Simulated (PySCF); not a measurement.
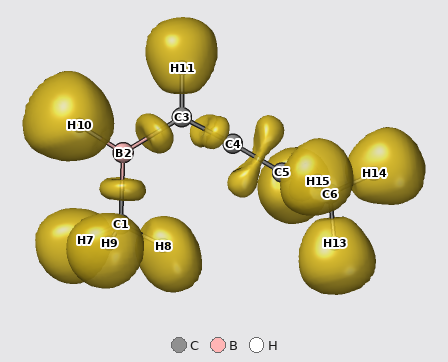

The picture shows: C$_{5}$H$_{9}$B. Isosurface of the electron localisation function at 0.85 (yellow), seen across its widest extent. Only the valence region is drawn (cores and ρ < 0.01 e/Å³ removed).

Geometry: GFN2-xTB.

Theory: CAM-B3LYP/def2-SVPD, SCF density, gas phase (PySCF 2.14.0).

```xyz
15

C    -2.1572   -0.0273    0.4511
B    -1.8939    0.3571   -1.0523
C    -0.4997    0.1968   -1.6919
C     0.5426   -0.2591   -1.0435
C     1.5398   -0.7020   -0.3463
C     2.4706    0.1666    0.4498
H    -2.9592   -0.7617    0.5253
H    -1.2882   -0.4286    0.9670
H    -2.5047    0.8415    1.0104
H    -2.7742    0.7825   -1.7028
H    -0.3503    0.4705   -2.7327
H     1.7479   -1.7649   -0.3219
H     2.4276   -0.1094    1.5037
H     3.4966    0.0317    0.1074
H     2.1981    1.2142    0.3491
```

### Identify the bonds, lone pairs and shells in this picture.

At this value the surface marks out two regions between bonded B–C atoms (shared pairs), three regions between bonded C–C atoms (shared pairs) and nine regions around hydrogen nuclei.

Values along some short contacts:
C–C (1.29 Å): the ELF peaks at about 0.90 between the atoms (a short, multiple covalent bond). C–B (1.54 Å): the ELF peaks at about 1 between the atoms: a shared electron pair.

Time and hardware: the TDDFT CAM-B3LYP/def2-SVPD run behind this (15 atoms in its input) took 60 s on one thread of Arm Neoverse N1, with a peak memory of 0.86 GiB. The host was shared with other jobs.
